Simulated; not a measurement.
H2Se: single-point calculation

- system: H2Se
- method: CCSD(T)/STO-3G, UHF

A bond length was changed on purpose from its optimised value.

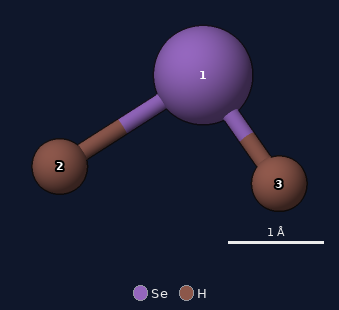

Fig. 1: The input geometry (ball-and-stick view, seen at a tilt; atoms are numbered from 1 in the order of the input). Bond lengths as drawn: H–Se 1.44 to 1.80 Å.

### Input
```yaml
crystal:
  periodic: [false, false, false]
  atoms:
    - {symbol: Se, position_ang: [0.676259, -0.604398, 0.308266]}
    - {symbol: H, position_ang: [0.044450, 1.070610, 0.141020]}
    - {symbol: H, position_ang: [-0.468011, -1.136158, -0.382384]}
basis:
  gaussian:
    orbitals: STO-3G
magnetization:
  spin_polarized: true
  initial_magnetization: 0
correlation:
  method: ccsd_t
  frozen_orbitals: {H: 0, Se: 9}
accuracy: high
scf:
  omitted_lower_state_checks: [cluster_reference, increment]
```

Run as:
```bash
dft run in.yaml --threads 1 --pin off --max-ram 2610MiB --events-out events.jsonl --progress --plain --runs-dir runs
```

### The program's output
```
Functional definition: HF
  name "HF"
  exchange = exact_x
  correlation = 0
these checks for a lower state are left out or cut short: cluster_reference, increment
232 factors; integrals over basis functions are off by at most 4.3e-9 eV
mean field evaluation 1: about -64616.7204 eV, gradient 7.6e0 eV
mean field evaluation 2: about -64616.7281 eV, gradient 7.6e0 eV
mean field evaluation 4: about -64617.3698 eV, gradient 1.0e-1 eV
mean field evaluation 8: about -64617.3693 eV, gradient 1.5e-5 eV
mean field evaluation 16: about -64615.5237 eV, gradient 7.7e0 eV
mean field -64617.36927046 eV, -2374.6445214635 hartree, gradient 2.5e-8 eV, S^2 0.000000; 2 other end points of the search recorded, 0 dependent functions left out
9 core orbitals not correlated: weight in the atoms' cores, before any rotation towards them, 1.000 or more for the frozen orbitals, at most 0.000 for the correlated occupied ones
reference -64617.36927046 eV, -2374.6445214635 hartree; 9, 9 occupied and 2, 2 virtual orbitals, 232 factors
second order -0.94038578 eV of doubles, -0.00000000 eV of singles
cycle   1  -1.27541520 eV  change   -3.4e-1 eV  update   6.0e-2
cycle   2  -1.50440017 eV  change   -2.3e-1 eV  update   2.6e-2
cycle   3  -1.50421329 eV  change    1.9e-4 eV  update   3.6e-3
cycle   4  -1.50694782 eV  change   -2.7e-3 eV  update   1.1e-3
cycle   5  -1.50634338 eV  change    6.0e-4 eV  update   2.1e-4
cycle   6  -1.50615287 eV  change    1.9e-4 eV  update   6.1e-5
cycle   7  -1.50625557 eV  change   -1.0e-4 eV  update   1.9e-5
cycle   8  -1.50624712 eV  change    8.5e-6 eV  update   4.2e-6
cycle   9  -1.50624480 eV  change    2.3e-6 eV  update   8.2e-7
cycle  10  -1.50624545 eV  change   -6.5e-7 eV  update   2.1e-7
cycle  11  -1.50624519 eV  change    2.6e-7 eV  update   6.0e-8
cycle  12  -1.50624524 eV  change   -4.7e-8 eV  update   2.6e-8
cycle  13  -1.50624517 eV  change    6.3e-8 eV  update   1.6e-8
cycle  14  -1.50624522 eV  change   -4.3e-8 eV  update   6.2e-8
cycle  15  -1.50624528 eV  change   -6.6e-8 eV  update   2.9e-8
cycle  16  -1.50624527 eV  change    1.6e-8 eV  update   6.5e-9
cycle  17  -1.50624526 eV  change    5.6e-9 eV  update   1.4e-9
cycle  18  -1.50624526 eV  change   -1.1e-9 eV  update  4.3e-10
cycle  19  -1.50624526 eV  change  -8.6e-10 eV  update  2.0e-10
perturbative correction -0.00138232 eV, -0.0000507992 hartree
Total energy: -64618.87689804 eV, -2374.6999257551 hartree
Checks for a lower state left out: cluster_reference, increment
```

### Results in brief

| quantity | value |
| --- | --- |
| outcome | converged |
| total energy | −2374.699926 hartree |
| SCF energy | −2374.644521 hartree |
| MP2 energy | −2374.679080 hartree |
| CCSD energy | −2374.699875 hartree |
| correlation energy | −0.055404 hartree |
| (T) correction | −0.000051 hartree |
| basis functions | 20 |
| T1 diagnostic | 0.005 |
| SCF solution under orbital rotations | stable |
| hardware | 1 thread of Arm Neoverse V1, 24 GiB of memory available, shared host |
| peak memory | 0.08 GiB |

The run behind this (3 atoms in its input) took 0.22 s of wall time on one thread of Arm Neoverse V1. The machine was shared with other jobs. The program was a development build.
